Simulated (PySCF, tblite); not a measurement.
# C₁₇H₂₃OS₂+: electronic excitations, NMR shifts

Aim: compute the electronic excitations, NMR shifts of C₁₇H₂₃OS₂+ (`CC(C)(C)C1=CC(=Cc2scc[s+]2)C=C(C(C)(C)C)O1`).

Programs: tblite 0.8.0 and PySCF 2.14.0, with routines of our own; each step states its level. All values are computed. Atoms count from 0.

## (1) The starting structure

43 atoms, charge 1, multiplicity 1; geometry from: force field, distance geometry or constructed start.

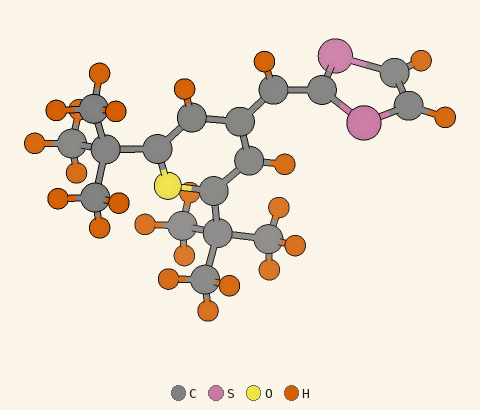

The starting geometry (carbon grey, sulfur pink, oxygen yellow, hydrogen orange).

## (2) Geometry optimisation with GFN2-xTB

What the job is given:

```
{"job": {"kind": "relax", "xc": "GFN2-xTB", "basis": "xTB"}, "charge": 1, "multiplicity": 1}
C     -0.759000    -3.296600    -0.713000
C     -1.458100    -1.937000    -0.457900
C     -2.300400    -1.600800    -1.689700
C     -2.385100    -2.106500     0.760800
C     -0.482300    -0.789200    -0.176300
C      0.858800    -0.883200    -0.159100
C      1.668400     0.303600     0.113100
C      3.021000     0.301600     0.160500
C      3.822200    -0.861600    -0.057200
S      4.252600    -1.825500     1.351600
C      5.148700    -2.902000     0.344000
C      5.196400    -2.589100    -1.158800
S      4.349800    -1.187600    -1.697500
C      0.966800     1.556900     0.353000
C     -0.383600     1.595100     0.319400
C     -1.257300     2.827700     0.555500
C     -0.453500     4.114400     0.843800
C     -2.189700     2.565500     1.747900
C     -2.110500     3.083100    -0.706100
O     -1.120100     0.434100     0.057000
H     -0.110300    -3.246700    -1.587100
H     -0.164600    -3.611200     0.148800
H     -1.498700    -4.079000    -0.892900
H     -3.017300    -2.408700    -1.920000
H     -1.674400    -1.447400    -2.574100
H     -2.898600    -0.685400    -1.541100
H     -2.972200    -1.204400     0.960700
H     -3.094700    -2.931000     0.611500
H     -1.810400    -2.335600     1.672000
H      1.364500    -1.824800    -0.333500
H      3.565100     1.217400     0.366700
H      5.663200    -3.761400     0.748500
H      5.746900    -3.223100    -1.841100
H      1.553800     2.443700     0.563200
H     -1.122000     4.968700     0.996300
H      0.155800     4.011400     1.745500
H      0.210200     4.371600     0.006600
H     -2.826800     3.440000     1.944100
H     -1.613500     2.360400     2.660200
H     -2.855600     1.716400     1.575100
H     -2.770600     2.232900    -0.927000
H     -2.740800     3.959100    -0.578200
H     -1.473500     3.251300    -1.592300
```

The run is started by

```sh
> OMP_NUM_THREADS=1 python large_run.py task.json out
```

One launch serves the whole session: the jobs run in the order shown.

Log:

```text
step      E/eV     max force
  0   -1583.95315    5.049
  1   -1584.74723    1.934
  2   -1584.94637    3.237
  3   -1585.05707    0.390
  4   -1585.08094    0.347
  5   -1585.11781    0.373
  6   -1585.14596    0.449
  7   -1585.17304    0.344
  8   -1585.18424    0.231
  9   -1585.19156    0.196
 10   -1585.19858    0.208
 11   -1585.20599    0.172
 12   -1585.21139    0.164
 13   -1585.21483    0.130
 14   -1585.21794    0.132
 15   -1585.22174    0.151
 16   -1585.22589    0.145
 17   -1585.22969    0.128
 18   -1585.23261    0.104
 19   -1585.23480    0.109
 20   -1585.23656    0.089
 21   -1585.23788    0.076
 22   -1585.23880    0.053
 23   -1585.23952    0.057
 24   -1585.24025    0.063
 25   -1585.24113    0.063
 26   -1585.24223    0.064
 27   -1585.24368    0.093
 28   -1585.24562    0.123
 29   -1585.24820    0.147
 30   -1585.25185    0.188
 31   -1585.25743    0.240
 32   -1585.26668    0.306
 33   -1585.28269    0.381
 34   -1585.30637    0.453
 35   -1585.33666    0.422
 36   -1585.36855    0.322
 37   -1585.39958    0.425
 38   -1585.42910    0.764
 39   -1585.45901    0.691
 40   -1585.50262    0.470
 41   -1585.56125    0.464
 42   -1585.60590    0.542
 43   -1585.65279    0.542
 44   -1585.69148    0.451
 45   -1585.72280    0.279
 46   -1585.74076    0.250
 47   -1585.75732    0.268
 48   -1585.77589    0.355
 49   -1585.79874    0.405
 50   -1585.82978    0.507
 51   -1585.86371    0.355
 52   -1585.88895    0.369
 53   -1585.90311    0.325
 54   -1585.91821    0.249
 55   -1585.92929    0.221
 56   -1585.93966    0.248
 57   -1585.95112    0.276
 58   -1585.96553    0.273
 59   -1585.97973    0.213
 60   -1585.99235    0.230
 61   -1586.00528    0.248
 62   -1586.02131    0.373
 63   -1586.03532    0.526
 64   -1586.05633    0.303
 65   -1586.07605    0.263
 66   -1586.08955    0.287
 67   -1586.10562    0.264
 68   -1586.11575    0.270
 69   -1586.12282    0.173
 70   -1586.12749    0.229
 71   -1586.13286    0.178
 72   -1586.13797    0.126
 73   -1586.14264    0.148
 74   -1586.14593    0.153
 75   -1586.15171    0.159
 76   -1586.15736    0.189
 77   -1586.16363    0.193
 78   -1586.16974    0.177
 79   -1586.17496    0.140
 80   -1586.17980    0.158
 81   -1586.18397    0.155
 82   -1586.18832    0.104
 83   -1586.19030    0.098
 84   -1586.19411    0.121
 85   -1586.19752    0.127
 86   -1586.20183    0.145
 87   -1586.20611    0.130
 88   -1586.21019    0.095
 89   -1586.21409    0.171
 90   -1586.21775    0.161
 91   -1586.22258    0.150
 92   -1586.22814    0.151
 93   -1586.23179    0.137
 94   -1586.23708    0.135
 95   -1586.24119    0.100
 96   -1586.24449    0.088
 97   -1586.24703    0.099
 98   -1586.24933    0.095
 99   -1586.25133    0.088
100   -1586.25305    0.080
101   -1586.25434    0.086
102   -1586.25548    0.069
103   -1586.25696    0.101
104   -1586.25851    0.060
105   -1586.25953    0.062
106   -1586.26014    0.047
107   -1586.26074    0.044
108   -1586.26140    0.056
109   -1586.26203    0.040
110   -1586.26258    0.037
111   -1586.26311    0.041
112   -1586.26367    0.038
113   -1586.26424    0.044
114   -1586.26477    0.041
115   -1586.26533    0.043
116   -1586.26598    0.044
117   -1586.26662    0.041
118   -1586.26707    0.049
119   -1586.26732    0.025
120   -1586.26750    0.024
121   -1586.26767    0.027
122   -1586.26792    0.029
123   -1586.26811    0.030
124   -1586.26829    0.027
125   -1586.26851    0.032
126   -1586.26879    0.043
127   -1586.26911    0.040
128   -1586.26942    0.030
129   -1586.26967    0.025
130   -1586.26988    0.036
131   -1586.27008    0.038
132   -1586.27029    0.031
133   -1586.27052    0.025
134   -1586.27076    0.026
135   -1586.27098    0.027
136   -1586.27115    0.026
137   -1586.27128    0.022
138   -1586.27141    0.020
139   -1586.27154    0.024
140   -1586.27168    0.022
141   -1586.27179    0.019
```

Along the way:

```tsv
step	energy from step 0 (eV)	largest force (eV/Å)
0	0.0000	5.0491
1	-0.7941	1.9339
2	-0.9932	3.2371
3	-1.1039	0.3904
4	-1.1278	0.3459
5	-1.1647	0.3727
6	-1.1928	0.4496
7	-1.2199	0.3443
8	-1.2311	0.2303
19	-1.2816	0.1093
31	-1.3043	0.2402
43	-1.6996	0.5427
54	-1.9651	0.2495
66	-2.1364	0.2866
78	-2.2166	0.1776
90	-2.2646	0.1603
101	-2.3012	0.0861
113	-2.3111	0.0441
125	-2.3154	0.0321
137	-2.3181	0.0220
138	-2.3183	0.0207
139	-2.3184	0.0236
140	-2.3185	0.0220
141	-2.3186	0.0197
```

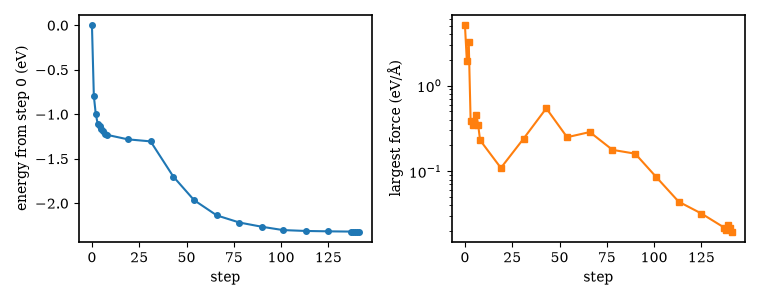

Energy and force, step by step.

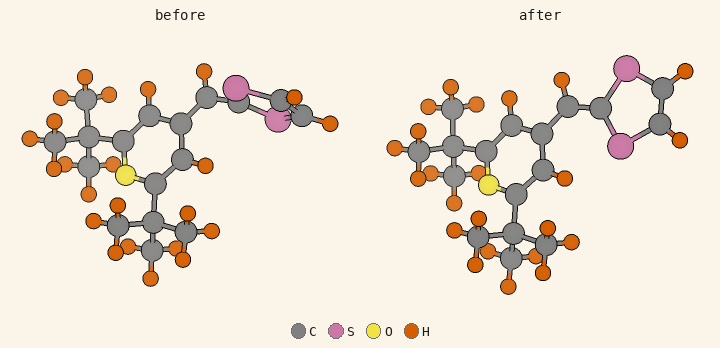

The geometry before (left) and after (right).

Distances of close pairs at the start and the end, largest changes first:

```tsv
bond	before (Å)	after (Å)	change (Å)
C10–C11	1.536	1.334	-0.201
C4–O19	1.399	1.334	-0.065
C14–O19	1.400	1.337	-0.063
C7–C8	1.429	1.376	-0.053
C6–C7	1.353	1.405	+0.052
C5–C6	1.462	1.419	-0.043
C6–C13	1.456	1.422	-0.034
C0–C1	1.550	1.527	-0.023
```

The final coordinates are the input of the step that follows.

## (3) Electronic excitations: TDA PBE0/6-31G*

What the job is given:

```
{"job": {"kind": "uv", "basis": "6-31G*", "grid": 1, "kgrid": 0, "vcut": 1.5, "nstates": 8, "ntriplets": 3, "tda": true, "delta": ["ip_vertical"], "pop": true, "xc": "PBE0"}, "charge": 1, "multiplicity": 1}
C     -0.961973    -3.173027    -0.865896
C     -1.617362    -1.831470    -0.544689
C     -2.418330    -1.347373    -1.762391
C     -2.558301    -1.990965     0.659536
C     -0.603005    -0.766863    -0.196525
C      0.745866    -0.944586    -0.096273
C      1.585459     0.142708     0.259610
C      2.983266     0.087767     0.389885
C      3.859714    -0.939940     0.124820
S      5.558848    -0.673292     0.400652
C      6.078622    -2.227777    -0.151226
C      5.134195    -3.072371    -0.570276
S      3.493967    -2.514989    -0.506074
C      0.927520     1.381212     0.495843
C     -0.423098     1.489241     0.356510
C     -1.247190     2.741463     0.547237
C     -0.376702     3.964926     0.827132
C     -2.195656     2.501458     1.732156
C     -2.065380     2.976616    -0.731514
O     -1.159536     0.425580     0.020753
H     -0.282930    -3.086424    -1.710260
H     -0.422222    -3.566265    -0.008394
H     -1.735441    -3.888679    -1.130415
H     -3.180189    -2.080593    -2.010117
H     -1.767582    -1.220988    -2.624688
H     -2.909515    -0.401025    -1.553659
H     -3.070646    -1.057816     0.877141
H     -3.304947    -2.747747     0.437702
H     -2.005387    -2.300434     1.543542
H      1.165581    -1.916215    -0.273495
H      3.453445     0.999239     0.736952
H      7.133631    -2.430151    -0.132762
H      5.297400    -4.067446    -0.941012
H      1.512443     2.239710     0.774332
H     -1.016887     4.834756     0.944202
H      0.193237     3.844594     1.744667
H      0.303979     4.159527     0.002303
H     -2.802793     3.386915     1.896411
H     -1.632511     2.297203     2.640086
H     -2.859231     1.663703     1.535335
H     -2.717980     2.132928    -0.939003
H     -2.682730     3.861710    -0.610221
H     -1.408943     3.132115    -1.584894
```

With the program's defaults for keys left out, this is: TDA PBE0/6-31G*, vertical, gas phase, core orbitals frozen in the response, virtual orbitals cut by energy.

Log:

```text
start: PBE on a coarse grid of 34922 points
cycle   1  E = -1531.6645271968  dE =  2.871e+00  |g| = 1.009e+00  |ddm| = 6.669e+00
cycle   2  E = -1531.1629529559  dE =  5.016e-01  |g| = 1.657e+00  |ddm| = 2.784e+00
cycle   3  E = -1531.8722408351  dE = -7.093e-01  |g| = 4.042e-01  |ddm| = 2.270e+00
cycle   4  E = -1531.9230895757  dE = -5.085e-02  |g| = 1.341e-01  |ddm| = 7.631e-01
cycle   5  E = -1531.9266942473  dE = -3.605e-03  |g| = 7.675e-02  |ddm| = 2.737e-01
cycle   6  E = -1531.9282569781  dE = -1.563e-03  |g| = 3.376e-02  |ddm| = 1.373e-01
cycle   7  E = -1531.9285384036  dE = -2.814e-04  |g| = 1.261e-02  |ddm| = 4.596e-02
cycle   8  E = -1531.9285828289  dE = -4.443e-05  |g| = 3.191e-03  |ddm| = 2.031e-02
final grid: 147497 points
cycle   9  E = -1531.8392610824  dE = -8.741e-03  |g| = 7.349e-02  |ddm| = 6.329e-01
cycle  10  E = -1531.8380424524  dE =  1.219e-03  |g| = 9.875e-02  |ddm| = 1.975e-01
cycle  11  E = -1531.8406265640  dE = -2.584e-03  |g| = 1.484e-02  |ddm| = 1.263e-01
cycle  12  E = -1531.8406758655  dE = -4.930e-05  |g| = 5.458e-03  |ddm| = 2.159e-02
cycle  13  E = -1531.8406836809  dE = -7.815e-06  |g| = 1.898e-03  |ddm| = 8.853e-03
cycle  14  E = -1531.8406861405  dE = -2.460e-06  |g| = 7.803e-04  |ddm| = 2.924e-03
cycle  15  E = -1531.8406864019  dE = -2.614e-07  |g| = 2.324e-04  |ddm| = 1.232e-03
cycle  16  E = -1531.8406849741  dE =  1.428e-06  |g| = 6.298e-05  |ddm| = 3.039e-04
converged SCF energy = -1531.8406849741
Vertical ionisation energy (delta-SCF) = 10.7282 eV   <S^2> = 0.775

Static polarisability (au): isotropic 247.951, principal 125.090 223.048 395.714

Singlet excitations
state   eV       nm        f      main configurations
  1   3.4894    355.3   1.12282   H->L 0.95
  2   4.3331    286.1   0.00223   H->L+2 0.83, H->L+1 0.15
  3   4.5951    269.8   0.08278   H-1->L 0.46, H->L+1 0.43, H->L+2 0.09
  4   4.7090    263.3   0.09237   H-1->L 0.50, H->L+1 0.39
  5   5.0618    244.9   0.00404   H->L+3 0.65, H-3->L 0.25
  6   5.3801    230.4   0.00536   H-4->L 0.85, H-5->L 0.10
  7   5.4311    228.3   0.14508   H-2->L 0.70, H->L+4 0.12, H-3->L 0.11
  8   5.5634    222.9   0.00013   H-5->L 0.89, H-4->L 0.10

Triplet excitations (Tamm-Dancoff, eV): 1.9376 3.6118 3.8475
```

It took 3.4 min on 1 thread of AMD EPYC 7R43, shared host; peak memory 0.69 GiB.

The orbitals next to the gap, with their largest atomic shares:

```tsv
orbital	eV	atoms
HOMO−4	-12.22	C15 18 %, C16 15 %, C18 12 %
HOMO−3	-11.96	S9 40 %, S12 35 %, C11 14 %
HOMO−2	-11.87	C10 26 %, C8 20 %, S12 12 %
HOMO−1	-11.14	C5 23 %, C13 21 %, C4 16 %
HOMO	-9.33	C7 26 %, S9 16 %, S12 13 %
LUMO	-5.88	C8 21 %, C6 20 %, C14 10 %
LUMO+1	-3.83	C4 22 %, C5 22 %, C13 18 %
LUMO+2	-3.65	S9 31 %, S12 25 %, C8 15 %
LUMO+3	-3.41	C10 40 %, C11 38 %, S9 8 %
```

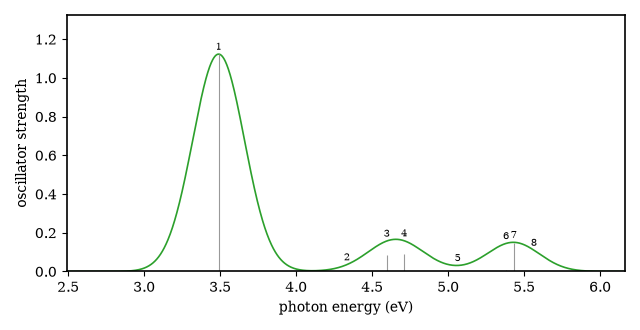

Absorption spectrum from the 8 singlet states computed; above the last one it falls off for lack of states. Lines are broadened to a width of 0.40 eV (Gaussian).

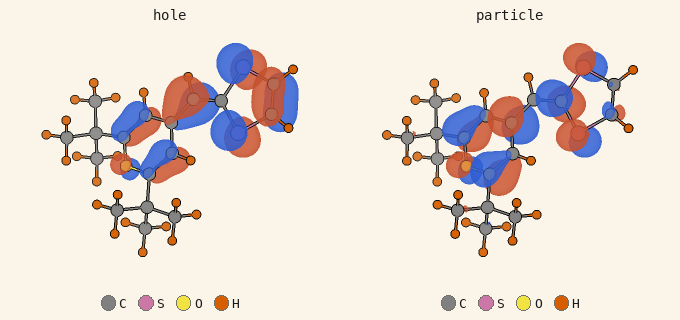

Leading natural transition orbitals of singlet state 1: the electron leaves the hole (left) for the particle orbital (right).

Ground-state properties from the same run:

```tsv
property	computed
polarisability (Å³)	36.74
HOMO–LUMO gap (eV)	3.45
−ε(HOMO) (eV)	9.33
```

Orbitals, density, ELF and potential are computed afterwards from the orbital file.

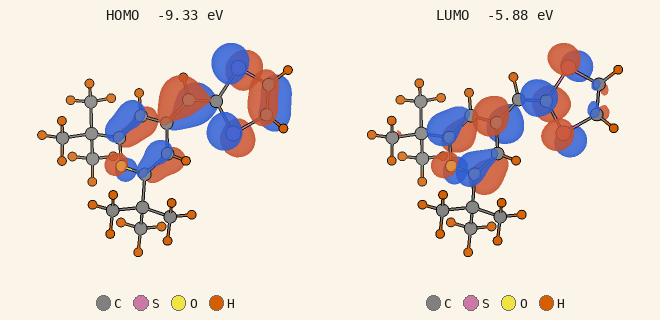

Frontier orbitals at PBE0/6-31G*; each surface holds 70 % of the orbital's density, blue and red mark the sign.

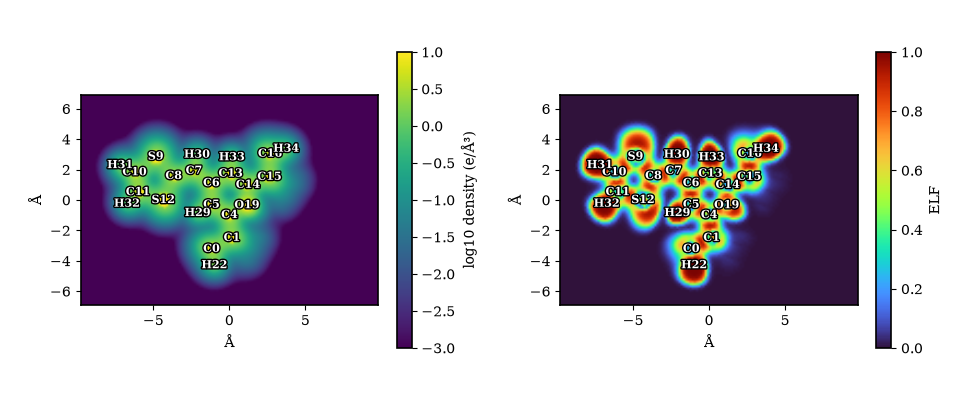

Density (left) and ELF (right) in a plane through or near 23 of the atoms.

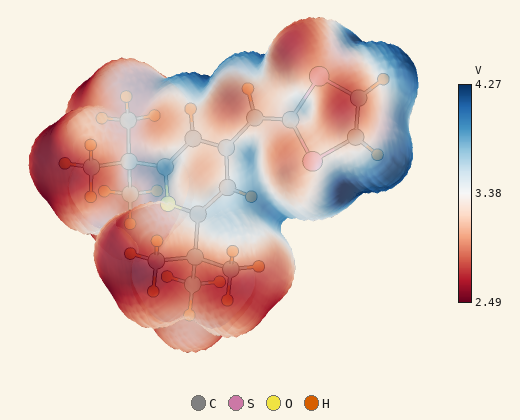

Electrostatic potential on the surface of density 0.002 e/bohr³; red is low, blue high. It runs from 2.49 to 4.27 V.

(Continued in part 2 of 2.)
